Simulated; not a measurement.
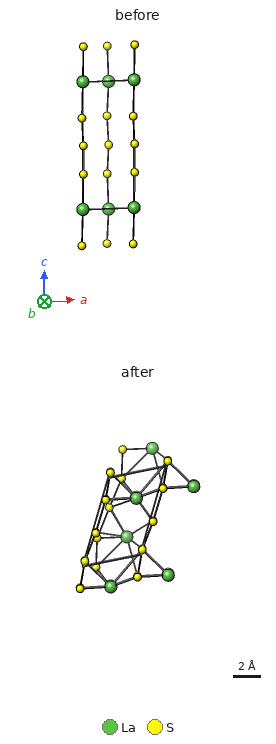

The structure of crystalline LaS3 (a generated structure, set up in P1) (coarse preliminary run) before (top) and after (bottom) a relaxation, at one scale.

The picture is a ball-and-stick view of the cell of the calculation, seen along the b axis.

Theory: DFT PBE, scalar-relativistic, plane waves, PAW.

Input file:
```yaml
crystal:
  lattice:
    - [1.9533221884, -3.3236964612, -0.073651305]
    - [-5.9668521411, -3.3854068773, -0.0432258669]
    - [0.0378917883, -0.1899534616, -9.5952478739]
  atoms:
    - { symbol: La, position: [0.5078752641, 0.508244251, 0.9974240593] }
    - { symbol: La, position: [1.0057783209, 0.9984996541, 1.0023079808] }
    - { symbol: S, position: [0.4814467914, 0.4859717183, 0.2751923071] }
    - { symbol: S, position: [0.0162165671, 1.0013619496, 0.2777166819] }
    - { symbol: S, position: [0.9869794106, 0.9994304016, 0.7173187006] }
    - { symbol: S, position: [0.4766916359, 0.5105558882, 0.7286649719] }
    - { symbol: S, position: [0.0157945143, 0.9915989077, 0.5006704467] }
    - { symbol: S, position: [0.5092174957, 0.5043372296, 0.5007048518] }
basis:
  ecutwfc: 420
kpoints:
  mp_grid: { grid: [6, 4, 2] }
hamiltonian:
  xc: pbe
scf:
  occupations: { method: gaussian, width: 0.2 }
  lower_state_search: "off"
output:
  forces: true
  stress: true
  eigenvalues: true
relax:
  adjacent_minimum: "off"
  f_tol: 0.025
  max_steps: 60
  cell: { stress_tol: 0.25 }
```

Launched with:
```bash
dft run input.yaml --threads 1 --pin off --max-ram 2560MiB --backend cpu --events-out ev --progress --plain --runs-dir out
```

**Summarise the run.**

The run was cut off at its time limit before the relaxation converged, so the last structure is only a point on the way. The atom that moves furthest relative to the cell is La2 (2.83 Å roughly along [3 1 −2]). By element the largest moves are La 2.83 Å, S 1.59 Å. The drawn cell changes as follows: a 3.856 → 4.402 Å (+14.2 %), b 6.860 → 7.450 Å (+8.6 %), c 9.597 → 6.932 Å (−27.8 %), α 89.3° → 87.4°, β 87.8° → 62.6°, γ 90.9° → 90.7°; the volume changes by −20.6 %. Near-neighbour distances that change, for instance: La2–S3 9.384 → 3.062 Å, La2–S8 8.103 → 3.008 Å, La1–S5 7.928 → 3.769 Å, La1–S7 6.252 → 2.973 Å. New near contacts form: La1–S3 (4.69 → 2.93 Å), La1–S4 (4.79 → 2.86 Å), La1–S5 (4.60 → 3.45 Å), La1–S6 (4.46 → 2.89 Å). Bond angles that change, for instance: La1–S3–S8 171.8° → 68.2°, La2–S5–S7 175.1° → 105.2°, La2–S4–S7 177.6° → 116.9°. The space group stays P1 (No. 1). The energy falls by 1363 meV per atom in 37 accepted moves (39 points after the start). Largest force component: 0.69 eV/Å at the start, 0.049 eV/Å at the end. Pressure: −0.51 GPa at the start and 0.06 GPa at the end. The line search rejected the trial steps at points 35, 37 of the run, counted from 0. Cost: 9.7 min on 1 thread of Intel(R) Xeon(R) 6975P-C (Granite Rapids), on a shared host, peak memory 0.6 GiB.

Limits of the set-up: without a dispersion correction the spacing of layers or molecules that only dispersion holds together is unreliable.
